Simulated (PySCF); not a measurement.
**C2H9FO2Si2 (SMILES FC[SiH2]OCO[SiH3]): density, localisation and related maps**

```xyz
16

F    -3.5393    0.6066   -0.7945
C    -2.2391    0.8121   -0.3774
Si   -1.4979   -0.8146    0.2902
O    -0.0247   -0.3018    0.7394
C     1.0343   -1.0432    1.2332
O     2.2264   -0.4677    0.9048
Si    2.3719    0.9223    0.0517
H    -2.2839    1.5991    0.3799
H    -1.6980    1.2016   -1.2439
H    -1.4215   -1.8395   -0.7536
H    -2.2591   -1.3248    1.4337
H     0.9518   -1.1000    2.3308
H     1.0054   -2.0681    0.8317
H     1.8268    0.7844   -1.3008
H     1.7151    2.0463    0.7201
H     3.8241    0.9961    0.0783
```

Geometry: GFN2-xTB.

Computed with PBE0/pcSseg-1, SCF density, gas phase, non-relativistic in PySCF 2.14.0.

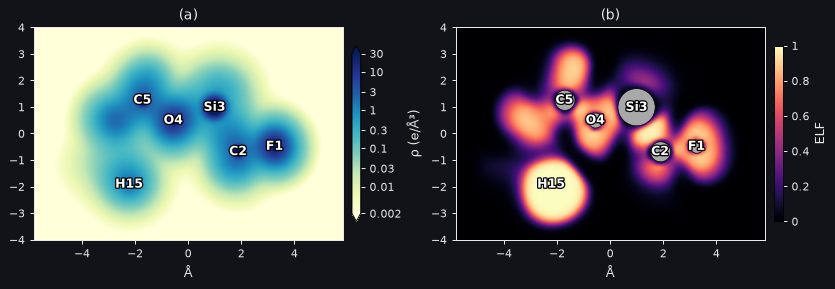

Figure 1. (a) electron density; (b) electron localisation function on the plane of atoms F1, C2 and Si3. Grey discs cover the atomic cores in the ELF map.

Interpret the plot.

Answer. The section cuts through F, C, Si, O and H sites. C–O (1.38 Å): ρ at the midpoint is about 2.2 e/Å³, with its minimum of 1.8 e/Å³ about 0.5 Å from C; the ELF peaks at about 0.90 between the atoms (a polar covalent bond). C–F (1.38 Å): ρ is about 2 e/Å³ halfway, with its minimum of 1.6 e/Å³ about 0.5 Å from C; the ELF peaks at about 0.85 between the atoms; a shared but strongly polarised pair. Si–O (1.62 Å): the density is about 1.1 e/Å³ at the midpoint; the ELF peaks at about 0.85 between the atoms (a short, strongly polar bond). C–Si (1.91 Å): the density is about 0.96 e/Å³ at the midpoint; the ELF peaks at about 1 between the atoms, as expected for a shared electron pair. The ELF also peaks beside F1, O4 and O6, away from the bonds: lone-pair regions.

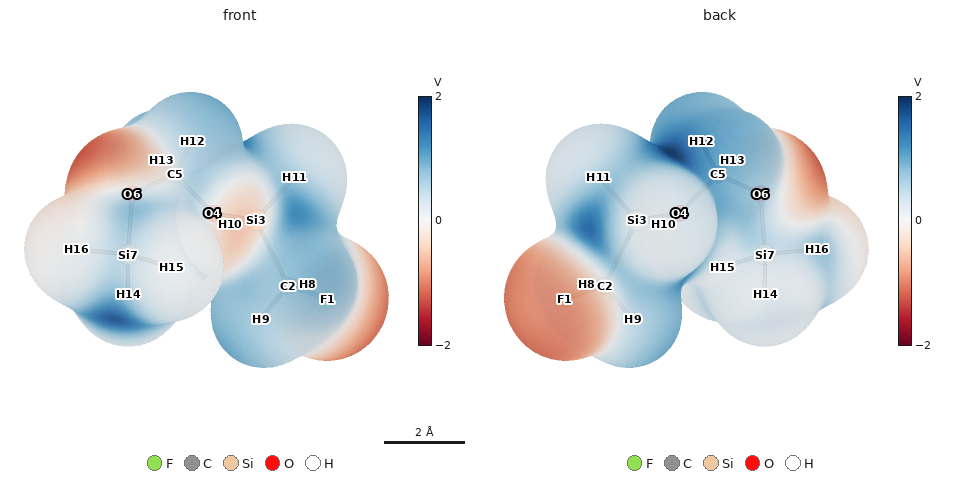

Figure 2. The molecular electrostatic potential painted on the density surface at 0.002 e/bohr³, seen from the front and from behind; red is negative and blue positive.

Which sites attract a positive test charge, and which a negative one?

Answer. A positive charge is drawn to the negative regions and a negative charge to the positive ones. The most negative region (about −1.2 V) lies over O6, the most positive (about +1.8 V) over Si3 and Si7. O6 is a likely acceptor of a hydrogen bond.

What dipole moment does the calculation give?

Answer. Its dipole moment is 0.77 D.

The PBE0/pcSseg-1 NMR shielding run behind this (16 atoms in its input) took 59 s of wall time on one thread of Arm Neoverse N1, with a peak memory of 0.81 GiB. The host was shared, so the time is rough.
